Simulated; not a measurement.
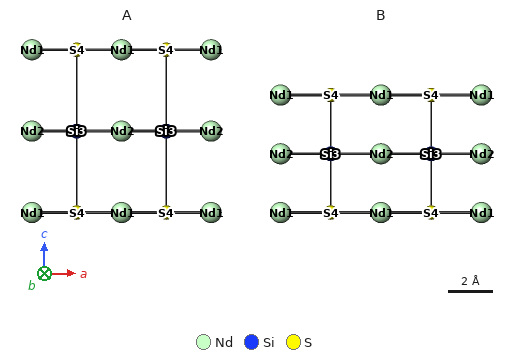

Two geometries of crystalline Nd2SiS (a generated structure, set up in P4/mmm) (coarse preliminary run), drawn at one scale. One is the start of a relaxation, the other its converged end. Style: ball-and-stick. Shown: the cell of the calculation, along the b axis.

Level of theory: DFT PBE, scalar-relativistic, plane waves, PAW; 4f electrons in the core of a trivalent norm-conserving potential. (plane-wave cutoff 660 eV; k-point mesh 4 × 4 × 4; occupations gaussian; smearing width 0.1 eV; no spin polarisation; cell and atoms relaxed; force threshold 0.04 eV/Å; at most 70 steps)

Question: Which of the two is the end point?

Answer: Structure A is the relaxed one. The energy falls by 2.878 eV per cell of the calculation in 9 accepted moves (11 points after the start). All forces vanish by symmetry, so only the cell relaxes. Pressure: −1.73 GPa at the start and −0.10 GPa at the end. The SCF was repeated twice at an unchanged geometry on a basis and grid sized afresh for the cell, which shifted the energy by 63.4 meV per cell of the calculation at most. The atoms keep their places relative to the cell (all moves are under 0.005 Å). Cell: a = b 4.566 → 4.073 Å (−10.8 %), c 5.341 → 7.401 Å (+38.6 %). Volume +10.2 %. Among the contacts that change: Si3–S4 2.671 → 3.700 Å, Nd1–Nd2 2.671 → 3.700 Å, Nd2–Si3 3.229 → 2.880 Å, Nd1–S4 3.229 → 2.880 Å. The space group stays P4/mmm (No. 123). The run took 54 s on 1 thread of Arm Neoverse V2, on a shared host, peak memory 0.41 GiB.

Limits of the set-up: layers or molecules are held without a dispersion correction, so their spacing is unreliable.
